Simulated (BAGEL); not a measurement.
# HF/3-21G (density fitting with qzvpp-jkfit) run of C3H4ClF (SMILES F[C@@H]1C[C@@H]1Cl)

What is the energy change on altering one bond length of C3H4ClF at HF/3-21G (density fitting with qzvpp-jkfit)? 

Program for the calculation: BAGEL 1.2.2.

6 further runs of the same task are left out: 6 that didn't finish.

## 1. The system as given

The species is C3H4ClF (9 atoms), meant as a singlet with charge 0. SMILES: `F[C@@H]1C[C@@H]1Cl`. The shape is that of a GFN2-xTB optimisation.

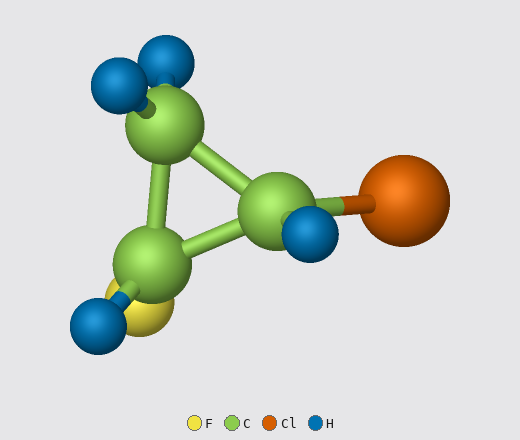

Viewed from a chosen angle; fluorine yellow, carbon green, chlorine orange, hydrogen blue.

## 2. The energy at HF/3-21G (density fitting with qzvpp-jkfit)

job.json

```json
{ "bagel" : [

{
  "title" : "molecule",
  "basis" : "3-21g",
  "df_basis" : "qzvpp-jkfit",
  "angstrom" : "true",
  "geometry" : [
    { "atom" : "F", "xyz" : [    0.843200,    0.672680,   -1.583860 ] },
    { "atom" : "C", "xyz" : [    0.715220,    0.417450,   -0.258400 ] },
    { "atom" : "C", "xyz" : [    0.111740,   -0.888420,    0.152040 ] },
    { "atom" : "C", "xyz" : [   -0.654720,    0.387410,    0.349100 ] },
    { "atom" : "Cl", "xyz" : [   -2.057130,    0.700270,   -0.659550 ] },
    { "atom" : "H", "xyz" : [    1.541720,    0.859190,    0.286870 ] },
    { "atom" : "H", "xyz" : [   -0.218060,   -1.535630,   -0.645680 ] },
    { "atom" : "H", "xyz" : [    0.505600,   -1.401180,    1.015370 ] },
    { "atom" : "H", "xyz" : [   -0.787580,    0.788240,    1.344110 ] }
  ]
},
{ "title" : "hf" },
{ "title" : "print", "file" : "orbitals.molden", "orbitals" : "true" }

]}
```

Run with:

```
$ BAGEL_NUM_THREADS=1 BAGEL job.json > job.out
```

The log of the run:

```text
* using 1 threads per process

  ===============================================================
  ===============================================================

  *** Geometry ***

  { "atom" : "F", "xyz" : [      1.593417,      1.271181,     -2.993062 ] },
  { "atom" : "C", "xyz" : [      1.351570,      0.788866,     -0.488305 ] },
  { "atom" : "C", "xyz" : [      0.211158,     -1.678870,      0.287314 ] },
  { "atom" : "C", "xyz" : [     -1.237241,      0.732099,      0.659703 ] },
  { "atom" : "Cl", "xyz" : [     -3.887412,      1.323319,     -1.246369 ] },
  { "atom" : "H", "xyz" : [      2.913429,      1.623634,      0.542106 ] },
  { "atom" : "H", "xyz" : [     -0.412074,     -2.901920,     -1.220158 ] },
  { "atom" : "H", "xyz" : [      0.955446,     -2.647846,      1.918771 ] },
  { "atom" : "H", "xyz" : [     -1.488311,      1.489558,      2.540000 ] },

  Number of auxiliary basis functions:      502

  Since a DF basis is specified, we compute 2- and 3-index integrals:
    o Being stored without compression. Storage requirement is 0.013 GB

  Number of basis functions:       57
  Number of electrons      :       48

    * METHOD: MOLECULE                             0.33

  *** RHF ***

  === Nuclear Repulsion ===
   221.3820940968

      * DIIS with orbital gradients will be used.

  === RHF iteration (3-21g) ===
      0       -671.32218651          0.01812426           0.07
      1       -671.40125742          0.00923605           0.07
      2       -671.42015954          0.00175567           0.07
      3       -671.42130094          0.00029319           0.07
      4       -671.42134417          0.00010564           0.07
      5       -671.42135012          0.00001954           0.07
      6       -671.42135037          0.00000634           0.07
      7       -671.42135039          0.00000155           0.07
      8       -671.42135039          0.00000035           0.07
      9       -671.42135039          0.00000016           0.07
     10       -671.42135039          0.00000006           0.07
     11       -671.42135039          0.00000001           0.07
     12       -671.42135039          0.00000001           0.07
    * SCF iteration converged.

    * Permanent dipole moment:
           (   -0.633665,     0.406844,    -1.132029) a.u.

    * METHOD: HF                                   1.07

    * METHOD: PRINT                                0.02

  ===============================================================
```

Wall time 1.6 s (1 thread of Arm Neoverse N1, shared host); peak memory 0.092 GiB.

## 3. The distorted shape, same level

hf.json

```json
{ "bagel" : [

{
  "title" : "molecule",
  "basis" : "3-21g",
  "df_basis" : "qzvpp-jkfit",
  "angstrom" : true,
  "geometry" : [
    { "atom" : "F", "xyz" : [       1.544367,       0.516259,      -1.079563 ] },
    { "atom" : "C", "xyz" : [       1.416387,       0.261029,       0.245897 ] },
    { "atom" : "C", "xyz" : [       0.812907,      -1.044841,       0.656337 ] },
    { "atom" : "C", "xyz" : [       0.046447,       0.230989,       0.853397 ] },
    { "atom" : "Cl", "xyz" : [      -2.057130,       0.700270,      -0.659550 ] },
    { "atom" : "H", "xyz" : [       2.242887,       0.702769,       0.791167 ] },
    { "atom" : "H", "xyz" : [       0.483107,      -1.692051,      -0.141383 ] },
    { "atom" : "H", "xyz" : [       1.206767,      -1.557601,       1.519667 ] },
    { "atom" : "H", "xyz" : [      -0.086413,       0.631819,       1.848407 ] }
  ]
},

{
  "title" : "hf"
},

{
  "title" : "print",
  "file" : "orbitals.molden",
  "orbitals" : true
}

]}
```

Run with:

```
$ BAGEL_NUM_THREADS=1 BAGEL hf.json > hf.out
```

The log of the run:

```text
* using 1 threads per process

  ===============================================================
  ===============================================================

  *** Geometry ***

  { "atom" : "F", "xyz" : [      2.918431,      0.975588,     -2.040078 ] },
  { "atom" : "C", "xyz" : [      2.676584,      0.493273,      0.464678 ] },
  { "atom" : "C", "xyz" : [      1.536172,     -1.974463,      1.240297 ] },
  { "atom" : "C", "xyz" : [      0.087772,      0.436506,      1.612687 ] },
  { "atom" : "Cl", "xyz" : [     -3.887412,      1.323319,     -1.246369 ] },
  { "atom" : "H", "xyz" : [      4.238442,      1.328041,      1.495089 ] },
  { "atom" : "H", "xyz" : [      0.912940,     -3.197513,     -0.267175 ] },
  { "atom" : "H", "xyz" : [      2.280459,     -2.943439,      2.871754 ] },
  { "atom" : "H", "xyz" : [     -0.163297,      1.193965,      3.492983 ] },

  Number of auxiliary basis functions:      502

  Since a DF basis is specified, we compute 2- and 3-index integrals:
    o Being stored without compression. Storage requirement is 0.013 GB

  Number of basis functions:       57
  Number of electrons      :       48

    * METHOD: MOLECULE                             0.32

  *** RHF ***

  === Nuclear Repulsion ===
   195.9383432859

      * DIIS with orbital gradients will be used.

  === RHF iteration (3-21g) ===
      0       -671.15168497          0.02095618           0.07
      1       -671.26007094          0.01471947           0.07
      2       -671.32380866          0.00242321           0.07
      3       -671.32672538          0.00097921           0.07
      4       -671.32707180          0.00023547           0.07
      5       -671.32712887          0.00009052           0.07
      6       -671.32713697          0.00004327           0.07
      7       -671.32713923          0.00001917           0.07
      8       -671.32713973          0.00000646           0.07
      9       -671.32713977          0.00000281           0.07
     10       -671.32713978          0.00000110           0.07
     11       -671.32713978          0.00000059           0.07
     12       -671.32713978          0.00000033           0.07
     13       -671.32713978          0.00000016           0.07
     14       -671.32713978          0.00000007           0.07
     15       -671.32713978          0.00000003           0.07
     16       -671.32713978          0.00000001           0.07
     17       -671.32713978          0.00000001           0.07
    * SCF iteration converged.

    * Permanent dipole moment:
           (   -1.829641,     0.777993,    -1.779892) a.u.

    * METHOD: HF                                   1.42

    * METHOD: PRINT                                0.02

  ===============================================================
```

Run time: 1.9 s. Hardware: 1 thread of Arm Neoverse N1, shared host; peak memory 0.093 GiB.

## 4. Results

Level: HF/3-21G (density fitting with qzvpp-jkfit).

| quantity | value |
| --- | --- |
| first shape: total energy | -671.42135 Eh |
| first shape: dipole moment | 3.46 D |
| first shape: HOMO energy | -11.23 eV |
| first shape: LUMO energy | 5.01 eV |
| first shape: HOMO–LUMO gap | 16.25 eV |
| distorted shape: total energy | -671.32714 Eh |
| distorted shape: dipole moment | 6.78 D |
| distorted shape: HOMO energy | -10.87 eV |
| distorted shape: LUMO energy | -0.57 eV |
| distorted shape: HOMO–LUMO gap | 10.30 eV |
| energy change with the C4–Cl5 bond stretched from 1.756 to 2.633 Å | 2.564 eV |

**Reading.** One bond (distorted shape) is far stretched, which a spin-restricted single reference describes badly; a broken-symmetry solution may lie lower. With the C4–Cl5 bond stretched from 1.756 to 2.633 Å the energy rises by 2.56 eV (59 kcal/mol). The first shape isn't relaxed at this level, so the change isn't measured from a minimum. A restricted reference can't describe the breaking bond well at this length.
